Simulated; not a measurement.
# interstitial Li in Si: molecular dynamics, part 2 of 3

Aim: see whether the interstitial stays in its void or moves on. The start is relaxed first. Runs: 120 steps of 1 fs under a Langevin thermostat at 1200 K; 170 steps of 1 fs under a Nosé-Hoover thermostat at 1680 K. The host cell (diamond) has 16 atoms, cell charge +1; the extra atom is the last.

DFT PBE, plane waves, PAW, scalar-relativistic, no spin polarisation. The steps go on from the part before.

### 5 What the atoms did

The trajectory, every 7 steps (energies from step 0); msd is the mean square displacement from the start, the centre of mass held:

```tsv
time (fs)	T (K)	potential energy change (meV/atom)	msd Li (Å²)	msd Si (Å²)
0.0	1129	0.0	0.000	0.000
7.0	813	30.2	0.021	0.004
14.0	429	79.4	0.068	0.012
21.0	462	87.3	0.101	0.017
28.0	653	66.5	0.120	0.021
35.0	703	55.9	0.138	0.025
42.0	619	62.8	0.138	0.034
49.0	498	80.7	0.118	0.041
56.0	535	94.9	0.077	0.044
63.0	619	86.1	0.061	0.045
70.0	885	69.7	0.079	0.042
77.0	794	74.5	0.105	0.039
84.0	589	92.8	0.108	0.037
91.0	809	88.5	0.084	0.031
98.0	1001	66.8	0.037	0.025
105.0	985	63.3	0.005	0.023
112.0	746	86.0	0.002	0.023
119.0	734	103.7	0.015	0.023
120.0	802	104.0	0.019	0.023
```

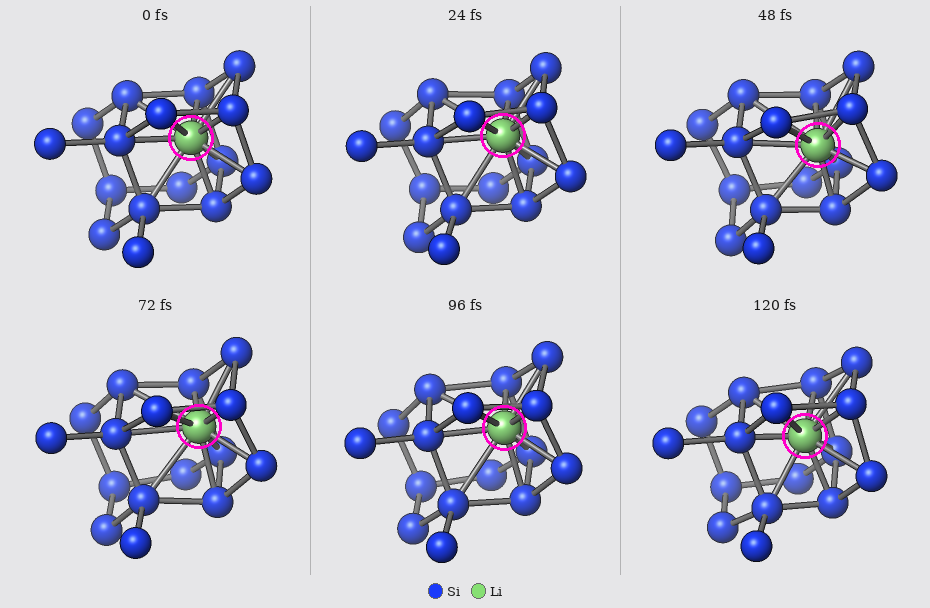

Six frames of the run, seen slightly off an axis. Each atom of the cell is drawn once, at one copy chosen for all pictures, so bonds across the cell's faces may be missing. Atoms are followed across the cell's faces. Sticks are the contacts of the first frame, kept unless stretched by 40 %.

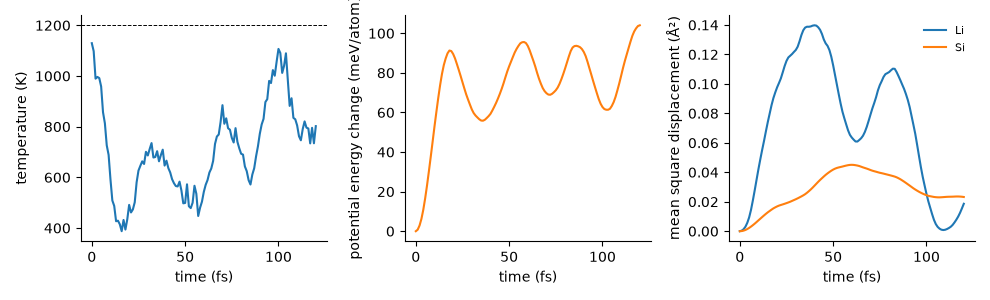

Traces against time; each panel has its own scale. The dashed line is the set temperature.

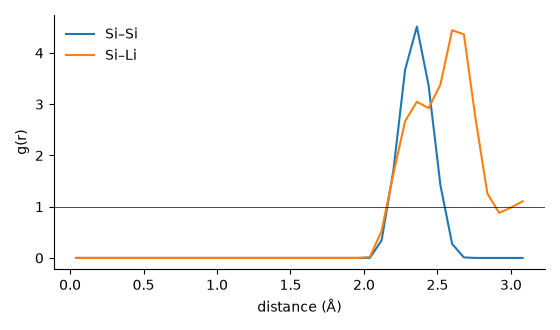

Pair distribution functions over the second half of the run, in bins of 0.08 Å, lightly smoothed, out to 3.1 Å.

First peaks of g(r) (not always the tallest), and, where a minimum follows, the mean number of second-named atoms round a first-named one up to the next minimum:

```tsv
pair	peak (Å)	height	minimum (Å)	neighbours
Si–Si	2.36	4.5	2.76	4.0
Si–Li	2.60	4.4	-	-
```

### 6 Frames from the trajectory

Positions (Å) and forces (eV/Å):

```xyz
17
Lattice="0.000 5.430 5.430 5.430 0.000 5.430 5.430 5.430 0.000" Properties=species:S:1:pos:R:3:forces:R:3 pbc="T T T" time_fs=20.0 T=491 dE=1.5222
Si   -0.111    0.067    0.029    0.048   -0.523   -1.290
Si    1.338    1.360    1.167    0.730    0.528    1.352
Si    2.708    2.784   -0.150    1.195   -0.247    2.691
Si    4.166    4.130    1.453   -0.906   -1.014   -1.228
Si    2.679   -0.011    2.775   -0.529    0.303   -1.667
Si    3.968    1.393    4.014    1.211    0.772    0.933
Si    5.415    2.789    2.792    1.040   -1.667   -0.823
Si    6.821    4.076    4.112   -1.346    0.540   -0.837
Si   -0.066    2.690    2.633    0.370   -0.534    0.073
Si    1.291    4.057    4.063   -0.922    0.810    0.528
Si    2.738    5.262    2.788    0.223    1.501    0.210
Si    4.050    6.808    4.139    0.378   -1.116   -1.108
Si    2.777    2.902    5.456   -0.854   -1.694    0.032
Si    4.014    4.065    6.869    0.945    1.401    0.054
Si    5.431    5.363    5.435   -0.359    0.443    0.947
Si    6.918    6.636    6.804   -0.725    1.502    0.271
Li    6.859    7.086    4.165   -0.497   -1.006   -0.138
17
Lattice="0.000 5.430 5.430 5.430 0.000 5.430 5.430 5.430 0.000" Properties=species:S:1:pos:R:3:forces:R:3 pbc="T T T" time_fs=40.0 T=666 dE=1.0080
Si   -0.148    0.042   -0.067    0.211   -0.266    0.742
Si    1.309    1.365    1.167    0.825    0.330    0.347
Si    2.800    2.799   -0.054   -0.625   -0.049   -0.123
Si    4.180    4.052    1.420   -0.670   -0.260    0.015
Si    2.649    0.119    2.726   -0.341    0.271   -0.071
Si    4.048    1.501    4.128    0.029   -0.018   -1.257
Si    5.584    2.707    2.744   -1.042   -1.342   -1.244
Si    6.669    4.126    4.018    1.734    0.727    1.575
Si   -0.107    2.594    2.600    0.134    0.251   -0.104
Si    1.105    4.043    4.056    0.638   -0.512    0.176
Si    2.703    5.225    2.890    0.361    0.116   -1.132
Si    4.069    6.672    4.076   -1.095    1.282   -0.131
Si    2.775    2.891    5.435   -0.594    0.319    1.058
Si    4.048    4.202    6.908   -0.282   -0.477   -0.142
Si    5.336    5.461    5.478    1.019   -0.994    1.169
Si    6.983    6.680    6.861   -0.461    0.657    0.043
Li    6.703    6.919    4.426    0.157   -0.037   -0.919
17
Lattice="0.000 5.430 5.430 5.430 0.000 5.430 5.430 5.430 0.000" Properties=species:S:1:pos:R:3:forces:R:3 pbc="T T T" time_fs=60.0 T=543 dE=1.5912
Si   -0.141   -0.029   -0.079   -1.059    0.803    1.454
Si    1.340    1.358    1.222   -0.530    0.199   -1.345
Si    2.785    2.764   -0.020   -1.291   -0.218   -1.244
Si    4.066    3.895    1.413    1.046    1.192    0.751
Si    2.565    0.185    2.685    1.683   -0.547    0.750
Si    4.089    1.619    4.093   -0.635   -1.336    0.123
Si    5.646    2.552    2.684   -1.436    2.583    0.809
Si    6.685    4.244    4.084    0.343   -1.601    0.478
Si   -0.117    2.582    2.530   -0.222    0.152    0.822
Si    1.013    3.999    4.070    1.817   -0.541   -0.538
Si    2.677    5.258    2.878   -0.262   -0.934   -0.991
Si    4.022    6.665    4.058   -0.209    1.165    0.286
Si    2.676    2.886    5.543    0.010    0.427   -0.546
Si    4.022    4.214    6.911   -1.469   -1.097    1.075
Si    5.245    5.455    5.612    2.115    0.797   -1.180
Si    6.948    6.743    6.862    0.460   -1.448   -0.538
Li    6.801    6.768    4.314   -0.360    0.404   -0.166
17
Lattice="0.000 5.430 5.430 5.430 0.000 5.430 5.430 5.430 0.000" Properties=species:S:1:pos:R:3:forces:R:3 pbc="T T T" time_fs=80.0 T=693 dE=1.3990
Si   -0.236   -0.022    0.067   -0.526   -0.775   -1.001
Si    1.225    1.336    1.145    0.026   -0.315    1.150
Si    2.562    2.701   -0.083    1.523    0.028    0.456
Si    3.933    3.901    1.488    0.610    0.007   -1.184
Si    2.643    0.140    2.651    0.370    0.041    0.500
Si    4.115    1.595    4.069   -1.333   -1.054    0.979
Si    5.535    2.739    2.746    0.561   -0.098   -0.866
Si    6.757    4.146    4.155   -0.745    1.008   -0.659
Si   -0.210    2.554    2.579    1.283    0.285    0.619
Si    1.138    3.996    4.050   -1.266    0.644   -0.083
Si    2.596    5.248    2.739    1.010    0.017    1.484
Si    3.987    6.753    4.058   -0.737   -0.982    0.462
Si    2.510    2.940    5.541    1.494   -0.921   -0.169
Si    3.925    4.072    6.962    0.086    0.646   -0.880
Si    5.298    5.454    5.620    0.043   -0.457   -0.785
Si    6.942    6.627    6.810   -1.639    1.742   -0.007
Li    6.966    6.749    4.219   -0.758    0.184   -0.015
17
Lattice="0.000 5.430 5.430 5.430 0.000 5.430 5.430 5.430 0.000" Properties=species:S:1:pos:R:3:forces:R:3 pbc="T T T" time_fs=100.0 T=1107 dE=1.0667
Si   -0.413   -0.117    0.046    2.297    1.005   -1.568
Si    1.136    1.308    1.188   -0.032   -0.486    0.750
Si    2.499    2.734   -0.068    0.606   -0.282    0.958
Si    3.908    3.998    1.406   -1.083   -1.000    0.498
Si    2.704    0.117    2.683   -0.925    0.353   -0.163
Si    3.988    1.485    4.116    0.353    0.349   -0.491
Si    5.460    2.887    2.719   -0.598   -1.765   -0.313
Si    6.738    4.163    4.072   -0.086    1.124   -0.037
Si   -0.194    2.586    2.682   -0.229    0.308   -0.032
Si    1.185    4.036    4.020   -1.565    0.912   -0.150
Si    2.601    5.387    2.715   -0.153   -0.032    0.301
Si    3.856    6.721    4.166    0.607    0.137   -0.605
Si    2.499    2.823    5.411    1.227   -0.113    0.693
Si    3.787    3.981    6.918    1.667    0.388   -0.852
Si    5.288    5.422    5.497   -0.841   -1.064    0.817
Si    6.749    6.765    6.771   -0.837    0.470    0.630
Li    6.742    6.810    4.152   -0.408   -0.304   -0.436
17
Lattice="0.000 5.430 5.430 5.430 0.000 5.430 5.430 5.430 0.000" Properties=species:S:1:pos:R:3:forces:R:3 pbc="T T T" time_fs=120.0 T=802 dE=1.7687
Si   -0.326   -0.055   -0.037    1.183   -0.204    0.330
Si    1.122    1.294    1.329   -0.028    0.454   -0.391
Si    2.584    2.719    0.033   -2.321    0.469   -0.207
Si    3.812    4.049    1.325    0.445    1.040    1.724
Si    2.663    0.162    2.710   -0.607   -1.000   -1.113
Si    3.869    1.404    4.143    2.133    0.538   -1.281
Si    5.322    2.822    2.670   -1.348    1.064    1.491
Si    6.671    4.307    4.030    0.251   -2.227    0.148
Si   -0.209    2.651    2.780   -1.139    0.801   -1.015
Si    1.154    4.110    4.028    0.605    0.215    0.304
Si    2.611    5.630    2.820   -1.503   -1.889   -1.806
Si    3.847    6.702    4.302    0.721    1.452   -1.052
Si    2.601    2.664    5.424   -2.196    1.168    0.698
Si    3.781    3.952    6.856    1.146    0.701    0.356
Si    5.177    5.352    5.455    0.467   -0.825    2.134
Si    6.500    6.874    6.850    1.446   -1.448   -0.935
Li    6.437    6.835    4.050    0.746   -0.309    0.615
```

On run 1: Against a set 1200 K the second half averages 797 K with a spread of 141 K (in equilibrium 17 atoms would scatter by about 238 K, over a far longer run); 80 meV/atom has gone into potential energy, and a thermostat that acts over some 100 fs has not made it up in 120 fs. The farthest move is 0.37 Å, against a mean nearest distance of 2.3 Å at the start: no atom has changed site so far. The interstitial Li17 strays up to 0.38 Å from where this run began and ends 0.14 Å from it (the host's drift taken out), so it has kept its site.

### 7 Run 2

170 steps of 1 fs under a Nosé-Hoover thermostat at 1680 K, starting from the last frame of an earlier run, with new velocities.

File input.yaml:

```yaml
accuracy: low
crystal:
  lattice:
    - [0.0, 5.43, 5.43]
    - [5.43, 0.0, 5.43]
    - [5.43, 5.43, 0.0]
  atoms:
    - { symbol: Si, position: [0.0215282, -0.02835395, -0.03174233] }
    - { symbol: Si, position: [0.13827223, 0.10651931, 0.10011122] }
    - { symbol: Si, position: [0.01545943, -0.0093008, 0.4852697] }
    - { symbol: Si, position: [0.14383216, 0.10026538, 0.60181355] }
    - { symbol: Si, position: [0.01927178, 0.47982586, 0.01058468] }
    - { symbol: Si, position: [0.154468, 0.60841588, 0.10404975] }
    - { symbol: Si, position: [0.01566506, 0.47611587, 0.50401977] }
    - { symbol: Si, position: [0.15344664, 0.58881516, 0.63982881] }
    - { symbol: Si, position: [0.5193626, -0.00737757, -0.03105348] }
    - { symbol: Si, position: [0.64308929, 0.0986357, 0.11391134] }
    - { symbol: Si, position: [0.53774572, -0.01833424, 0.49913957] }
    - { symbol: Si, position: [0.65901116, 0.13322503, 0.57531848] }
    - { symbol: Si, position: [0.50527112, 0.49369882, -0.01472258] }
    - { symbol: Si, position: [0.64696851, 0.61556334, 0.08080171] }
    - { symbol: Si, position: [0.51844816, 0.48622591, 0.46715015] }
    - { symbol: Si, position: [0.66524903, 0.59629808, 0.60072236] }
    - { symbol: Li, position: [0.40945356, 0.33631293, 0.84922119] }
total_charge: 1
basis:
  ecutwfc: 420.0
kpoints:
  mp_grid: { grid: [2, 2, 2] }
hamiltonian:
  xc: pbe
scf:
  occupations: { method: fermi_dirac, width: 0.002 }
  lower_state_search: "off"
md:
  timestep: 1
  n_steps: 170
  ensemble: nvt_nose_hoover
  temperature: 1680.0
  initial_velocities: maxwell_boltzmann
  seed: 802561
  nose_hoover: { tau: 100.0, chain_length: 3 }
```

The run is started by

```
$ dft run input.yaml --threads 1 --pin off --max-ram 3072MiB --backend cpu --events-out ev --progress --plain --runs-dir out
```

What it wrote (excerpt; [...] marks lines left out):

```text
Warning: md: disabling space-group detection — thermal motion breaks the input geometry's symmetry, so no spatial operation reduces the k-mesh or symmetrises the density; time reversal is kept, so that k and −k are solved as one point where they differ and the mesh holds both, and exact [...]
Warning: RAYON_NUM_THREADS=1 ignored (pool sized by the plan → 1); use --threads N
[...]
Pseudopotentials: kind: paw
Pseudopotential: Si, paw, valence charge 4, recommended cutoff 420 eV (normal), Si.paw
Pseudopotential: Li, paw, valence charge 3, recommended cutoff 420 eV (normal), Li.paw
[...]
md step    12: t =    12.00 fs  T =  1534.4 K  F+E_penalty+E_count = -10380.79754813 eV  E_kin = 3.173473 eV  conserved = -10377.62487885 eV  (3 SCF iters)
[...]
md step    18: t =    18.00 fs  T =  1293.4 K  F+E_penalty+E_count = -10380.29563141 eV  E_kin = 2.674860 eV  conserved = -10377.62419298 eV  (3 SCF iters)
[...]
md step    24: t =    24.00 fs  T =  1080.1 K  F+E_penalty+E_count = -10379.84737987 eV  E_kin = 2.233848 eV  conserved = -10377.62310560 eV  (3 SCF iters)
md step    25: t =    25.00 fs  T =  1068.1 K  F+E_penalty+E_count = -10379.82104874 eV  E_kin = 2.209033 eV  conserved = -10377.62306326 eV  (3 SCF iters)
```

### 8 The log goes on: dynamics from the last frame of the run before

Output, continued (excerpt; [...] marks lines left out):

```text
md step    26: t =    26.00 fs  T =  1064.8 K  F+E_penalty+E_count = -10379.81259559 eV  E_kin = 2.202188 eV  conserved = -10377.62308234 eV  (3 SCF iters)
[...]
md step    38: t =    38.00 fs  T =  1299.0 K  F+E_penalty+E_count = -10380.26397256 eV  E_kin = 2.686595 eV  conserved = -10377.62527653 eV  (3 SCF iters)
[...]
  atom   5  Si     2.48415909     0.43045356    -0.05406534
  atom   6  Si    -0.36000067     0.50240428     0.06594223
  atom   7  Si     1.43053712    -0.22235436    -0.72204304
  atom   8  Si    -0.67274407    -0.94561082     1.97981388
[...]
--- Band table (eV; the first three rows and the last of 8) ---
[...]
--- MD trajectory: 170 steps, t = 0.0 → 170.0 fs ---
  final state: T = 1630.6 K   F+E_penalty+E_count = -10379.29319175 eV   E_kin = 3.372407 eV
  conserved energy: peak-to-peak 3.188e-3 eV (1.876e-4 eV/atom) over 170.0 fs
```

It took 12 min on 1 thread of Arm Neoverse V1, shared host; peak memory 0.64 GiB.

### 9 The trajectory

One step in 7; energies are changes from step 0; msd is the mean square displacement from the start, the centre of mass held:

```tsv
time (fs)	T (K)	potential energy change (meV/atom)	conserved energy change (meV/atom)	msd Si (Å²)	msd Li (Å²)
0.0	1680	0.0	0.00	0.000	0.000
7.0	1628	6.4	0.00	0.006	0.052
14.0	1468	25.8	-0.02	0.024	0.144
21.0	1163	63.3	0.06	0.049	0.230
28.0	1083	73.7	0.07	0.071	0.304
35.0	1269	52.1	-0.03	0.089	0.360
42.0	1235	58.0	-0.01	0.104	0.368
49.0	1039	83.8	0.06	0.116	0.305
56.0	1032	86.8	0.05	0.125	0.195
63.0	1131	77.8	0.00	0.130	0.104
70.0	1084	87.1	0.03	0.134	0.073
77.0	990	102.5	0.09	0.139	0.074
84.0	1115	91.7	0.05	0.143	0.055
91.0	1307	74.3	0.03	0.148	0.023
98.0	1376	72.8	0.04	0.154	0.012
105.0	1384	79.1	0.07	0.160	0.025
112.0	1457	77.7	0.07	0.166	0.046
119.0	1594	68.9	0.02	0.170	0.059
126.0	1527	84.8	0.04	0.175	0.080
133.0	1288	120.5	0.12	0.178	0.127
140.0	1332	120.5	0.11	0.177	0.181
147.0	1591	94.8	0.01	0.174	0.192
154.0	1595	100.1	0.08	0.171	0.147
161.0	1588	105.9	0.10	0.168	0.080
168.0	1645	103.3	0.06	0.163	0.023
170.0	1631	106.2	0.07	0.162	0.012
```

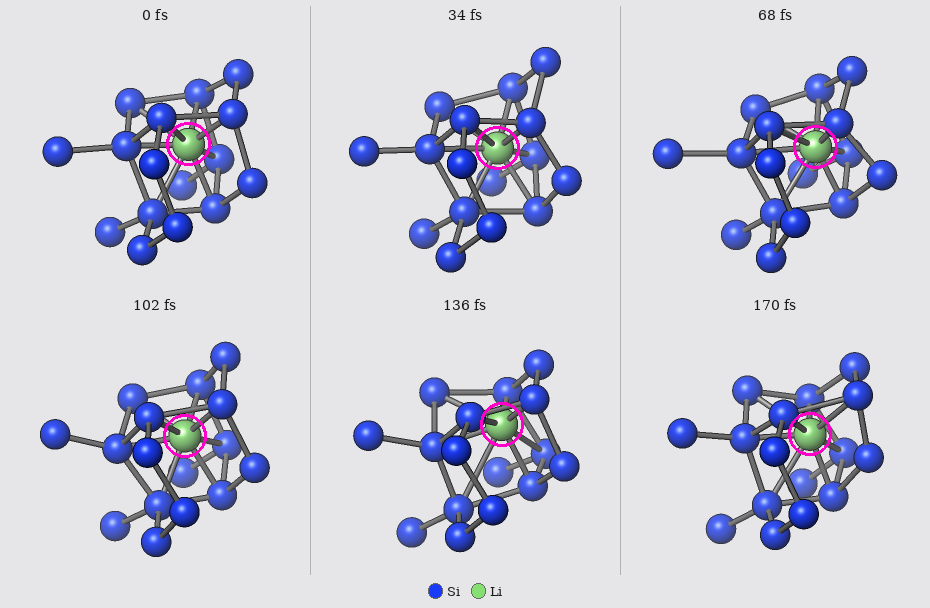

The system at six times, viewed slightly off an axis. Each atom of the cell is drawn once, at one copy chosen for all pictures, so bonds across the cell's faces may be missing. Atoms are followed across the cell's faces. Sticks are the contacts of the first frame, kept unless stretched by 40 %.

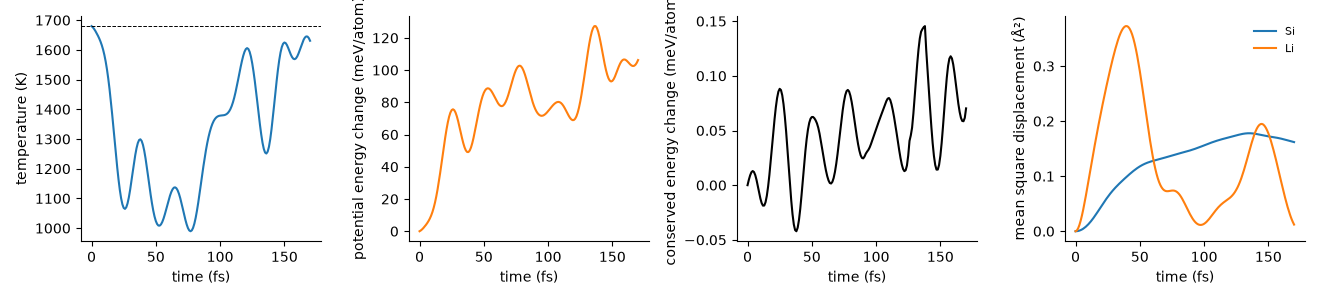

Time series of the run, each on its own scale. The dashed line is the set temperature.

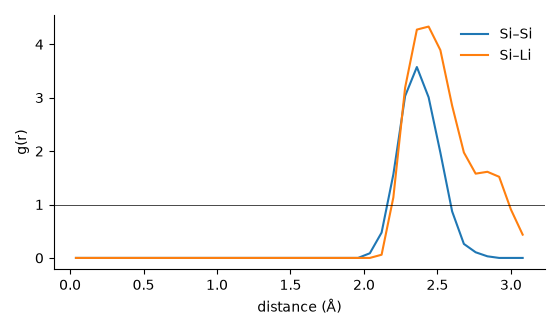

Pair distribution functions over the second half of the run, in bins of 0.08 Å, lightly smoothed, out to 3.1 Å.

First peaks of g(r) (not always the tallest), and, where a minimum follows, the mean number of second-named atoms round a first-named one up to the next minimum:

```tsv
pair	peak (Å)	height	minimum (Å)	neighbours
Si–Si	2.36	3.6	-	-
Si–Li	2.44	4.3	-	-
```

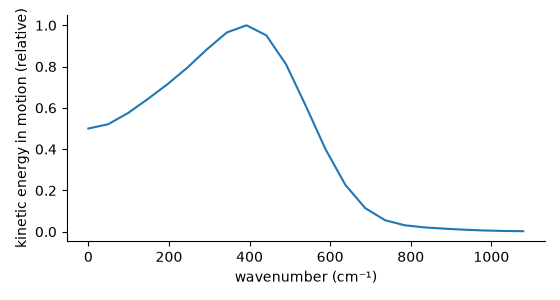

Power spectrum of the mass-weighted velocities; a run of 170 fs resolves no finer than about 390 cm⁻¹.

Maxima of the velocity power spectrum (cm⁻¹, relative height; resolution about 390 cm⁻¹): 390 (100).

(Part 2 of 3 ends here.)
